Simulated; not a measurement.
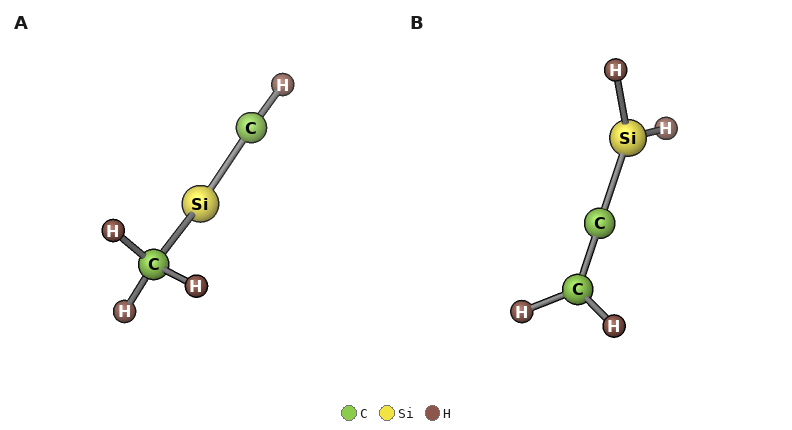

2 stationary structures of one formula. Geometries: PBE0-D4/def2-TZVP. Electronic energies: RHF-CCSD(T) (frozen core)/def2-TZVPP, without zero-point energy. No frequency run is at hand to confirm each as a minimum. Each is one conformer, not always the lowest.

**Which is lowest in energy, and by how much?**

B is lowest (C2v); A lies 71.3 kJ/mol above it (Cs).

Give E(B) − E(A) in kJ/mol at these levels too: PBE-D4/def2-TZVPP; ωB97M-V/def2-TZVPP; PBE0-D4/def2-TZVP; PBE0-D4/def2-TZVPP; B3LYP-D4/def2-TZVPP; r2SCAN-D4/def2-TZVPP; RHF-CCSD(T) (frozen core)/def2-TZVPP.

| level | E(B) − E(A) (kJ/mol) |
| --- | --- |
| PBE-D4/def2-TZVPP | −83.2 |
| ωB97M-V/def2-TZVPP | −97.7 |
| PBE0-D4/def2-TZVP | −94.8 |
| PBE0-D4/def2-TZVPP | −93.3 |
| B3LYP-D4/def2-TZVPP | −99.0 |
| r2SCAN-D4/def2-TZVPP | −90.4 |
| RHF-CCSD(T) (frozen core)/def2-TZVPP | −71.3 |

Time and hardware: 14 timed runs behind this (inputs of 7 atoms) needed 1.4 to 19 s of wall time each (median 3.1 s), on 2 threads of Arm Neoverse V1. The hosts were shared, so the times are rough. The program was a development build.
